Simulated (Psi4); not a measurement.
## How methods differ on CH5GaSe (SMILES C[Se][GaH2])

CH5GaSe has 8 atoms, charge 0, and is taken as a singlet. SMILES: `C[Se][GaH2]`. The shape was relaxed beforehand at PBE0/def2-TZVP.

Quantity: the dipole moment, in D. The values are calculated.

| level | kind | program | value (D) | CPU time |
| --- | --- | --- | --- | --- |
| PBE-D4/def2-TZVPP (density fitting) | GGA | Psi4 | 1.29 | 2.2 min |
| r2SCAN-D4/def2-TZVPP (density fitting) | meta-GGA | Psi4 | 1.39 | 4.7 min |
| B3LYP-D4/def2-TZVPP (density fitting) | global hybrid | Psi4 | 1.30 | 94 s |
| PBE0-D4/def2-TZVPP (density fitting) | global hybrid | Psi4 | 1.35 | 89 s |
| wB97M-V/def2-TZVPP (density fitting) | range-separated hybrid | Psi4 | 1.31 | 5.1 min |

All-electron rows without a relativistic Hamiltonian named are non-relativistic. The values span 1.29 to 1.39 D. Magnitudes only. CPU times are rough (shared hosts): they show what a rung costs within a factor of a few.

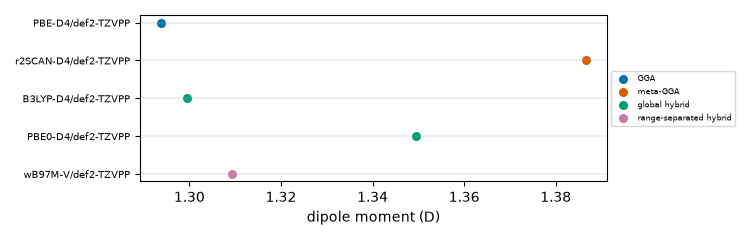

The values of the table, level by level.
